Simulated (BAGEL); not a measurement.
# A BAGEL job on BNH3Cl (SMILES NBCl)

Wanted: vibrational wavenumbers of BNH3Cl.

The calculation is run with BAGEL 1.2.2.

6 further runs of the same task are left out: 5 that didn't finish, 1 set aside as unsound or not needed.

## 1. The structure to begin with

BNH3Cl has 6 atoms, charge 0, and is taken as a singlet. As SMILES, `NBCl`. Geometry: relaxed at PBE0-D4/def2-TZVP.

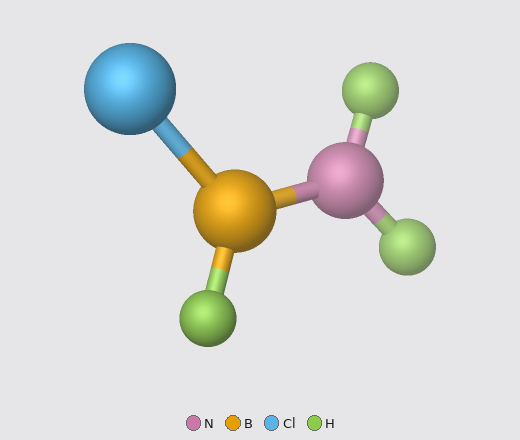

Viewed from a chosen angle; nitrogen pink, boron amber, chlorine blue, hydrogen green.

## 2. The run

The input, input.json:

```json
{ "bagel": [

{
  "title": "molecule",
  "basis": "svp",
  "angstrom": true,
  "geometry": [
    { "atom": "N", "xyz": [      -0.395600,      -0.007800,      -0.658000 ] },
    { "atom": "B", "xyz": [       0.369600,      -0.158900,       0.483700 ] },
    { "atom": "Cl", "xyz": [       0.529900,       1.189300,       1.616000 ] },
    { "atom": "H", "xyz": [      -0.511800,      -0.749300,      -1.326600 ] },
    { "atom": "H", "xyz": [      -0.878600,       0.844500,      -0.888200 ] },
    { "atom": "H", "xyz": [       0.928800,      -1.181900,       0.727100 ] }
  ]
},

{
  "title": "hessian",
  "method": [
    {
      "title": "hf"
    }
  ]
}

]}
```

On the command line:

```console
$ BAGEL_NUM_THREADS=1 BAGEL input.json > input.out
```

The program printed:

```text
* using 1 threads per process

  ===============================================================
  ===============================================================

  *** Geometry ***

  { "atom" : "N", "xyz" : [     -0.747576,     -0.014740,     -1.243440 ] },
  { "atom" : "B", "xyz" : [      0.698443,     -0.300277,      0.914061 ] },
  { "atom" : "Cl", "xyz" : [      1.001366,      2.247451,      3.053797 ] },
  { "atom" : "H", "xyz" : [     -0.967162,     -1.415972,     -2.506911 ] },
  { "atom" : "H", "xyz" : [     -1.660313,      1.595874,     -1.678455 ] },
  { "atom" : "H", "xyz" : [      1.755178,     -2.233467,      1.374020 ] },

  Number of basis functions:       61
  Number of electrons      :       32

    * METHOD: MOLECULE                             0.01

  ERROR: EXCEPTION RAISED:  It seems that DF basis was not specified in molecule block
```

It took 0.3 s on 1 thread of Intel Xeon Platinum 8259CL at 2.50GHz (Skylake/Cascade Lake), shared host; peak memory 0.081 GiB.

## 3. Diagnosis

The input was rejected.

The log says `ERROR: EXCEPTION RAISED:  It seems that DF basis was not specified in molecule block`. The cause is that no fitting set is given.
